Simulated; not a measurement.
Single-point calculation, with input and output: C4H5F3 (charge −1)

System: C4H5F3, charge −1, multiplicity 2.
Method: UKS B3LYP-D3/ANO-RCC-VTZP.

The geometry comes from this level: PBE0-D4/def2-TZVP.

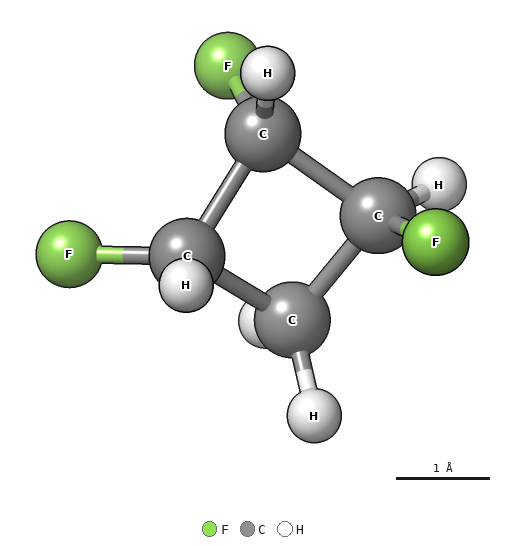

**Figure 1.** The input geometry (ball-and-stick view, seen at a tilt).

### Input file
```yaml
crystal:
  periodic: [false, false, false]
  atoms:
    - {symbol: F, position_ang: [-1.791010, -0.157916, -0.874933]}
    - {symbol: C, position_ang: [-0.920232, 0.546780, -0.211976]}
    - {symbol: C, position_ang: [-0.394515, -0.207867, 1.001329]}
    - {symbol: C, position_ang: [0.749505, -0.772940, 0.096800]}
    - {symbol: F, position_ang: [2.015871, -0.882962, 0.614577]}
    - {symbol: C, position_ang: [0.492071, 0.450159, -0.844306]}
    - {symbol: F, position_ang: [1.298690, 1.515111, -0.540079]}
    - {symbol: H, position_ang: [-1.264178, 1.551975, 0.025915]}
    - {symbol: H, position_ang: [0.047225, 0.377356, 1.767949]}
    - {symbol: H, position_ang: [-1.049904, -1.020434, 1.428687]}
    - {symbol: H, position_ang: [0.458597, -1.685468, -0.416278]}
    - {symbol: H, position_ang: [0.520593, 0.273096, -1.925333]}
basis:
  gaussian: {orbitals: ANO-RCC-VTZP, fitting: {mean_field: cc-pVTZ-jkfit}}
total_charge: -1
magnetization: {spin_polarized: true, initial_magnetization: 1}
hamiltonian: {xc: {name: B3LYP-D3}}
output: {forces: true}
```

Run as:
```bash
dft run in.yaml --threads 4 --pin off --events-out ev --progress --plain --max-ram 11315MiB
```

### What the program printed
```
Error: YAML parse error: error: line 20 column 19: hamiltonian.xc: no functional is named "B3LYP-D3"; the names, which are not case-sensitive, are SVWN5, SPW92, PBE, PBE0, PBEsol, revPBE, revPBE0, RPBE, rPW86-PBE, HSE06, wPBEh, LC-wPBE, HISS, HF, BLYP, B3LYP, B3LYP5, BHLYP, CAM-B3LYP, r2SCAN, r2SCANh, r2SCAN0, r2SCAN50, B97, wB97, wB97X, wB97X-V, B97M-V, wB97M-V, B2PLYP, B2GP-PLYP, PBE0-DH, PBE-QIDH
  --> <input>:20:19
   |
18 | total_charge: -1
19 | magnetization: {spin_polarized: true, initial_magnetization: 1}
20 | hamiltonian: {xc: {name: B3LYP-D3}}
   |                   ^ hamiltonian.xc: no functional is named "B3LYP-D3"; the names, which are not case-sensitive, are SVWN5, SPW92, PBE, PBE0, PBEsol, revPBE, revPBE0, RPBE, rPW86-PBE, HSE06, wPBEh, LC-wPBE, HISS, HF, BLYP, B3LYP, B3LYP5, BHLYP, CAM-B3LYP, r2SCAN, r2SCANh, r2SCAN0, r2SCAN50, B97, wB97, wB97X, wB97X-V, B97M-V, wB97M-V, B2PLYP, B2GP-PLYP, PBE0-DH, PBE-QIDH
21 | output: {forces: true}
   |
```

### What the run reported

```csv
quantity,value
outcome,refused by the program
hardware,"4 threads of Arm Neoverse V1, 23 GiB of memory available, shared host"
```

### Diagnosis

A setting was made wrong on purpose: method. The program refused the input: “YAML parse error: error: line 20 column 19: hamiltonian.xc: no functional is named "B3LYP-D3" …”

Run time: the run behind this (12 atoms in its input) lasted 0.05 s of wall time on 4 threads of Arm Neoverse V1. The machine was shared with other jobs. The program was a development build.
